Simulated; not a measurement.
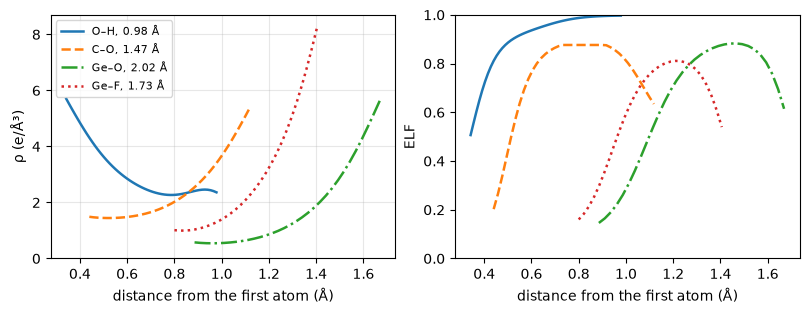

The picture shows: CH₄FGeO (charge +1). Electron density and ELF along straight lines between neighbouring atoms. The curves leave out the atomic cores.

Geometry: B3LYP-D3(BJ)/def2-SVP.

These are results of isolated molecule in a Gaussian basis; Kohn-Sham density functional theory, functional PBE0, not measurements.

```xyz
8

C     0.6289   -1.0999    0.1768
F    -1.9860    1.9571    0.3287
Ge   -0.5670    1.6570    1.2714
O    -0.3689   -0.0256    0.1654
H     1.1239   -1.1328   -0.8020
H     0.1255   -2.0472    0.4081
H     1.3523   -0.8504    0.9622
H    -1.0677   -0.1528   -0.5068
```

Q: Compare the contacts.

A: O–H (0.98 Å): ρ at the midpoint is about 3.7 e/Å³; the ELF climbs to about 1 towards the hydrogen, as it does in any bond to H; a covalent bond by its length.
C–O (1.47 Å): the density is about 1.8 e/Å³ at the midpoint, with its minimum of 1.4 e/Å³ about 0.5 Å from C; the ELF peaks at about 0.90 between the atoms (a polar covalent bond).
Ge–O (2.02 Å): ρ is about 0.56 e/Å³ halfway; the ELF peaks at about 0.90 in the valence shell of O, 0.6 Å from its nucleus, and is about 0.30 at the midpoint.
Ge–F (1.73 Å): ρ is about 1 e/Å³ halfway; the ELF peaks at about 0.80 in the valence shell of F, 0.5 Å from its nucleus, and is about 0.25 at the midpoint.

The run behind this (8 atoms in its input) took 9 s of wall time on 2 threads of Arm Neoverse V1. The command was `dft run input.yaml --threads 2 --pin off --max-ram 4350MiB --events-out events.jsonl --progress --plain --runs-dir runs`. The host was shared, so the time is rough. The program was a development build.
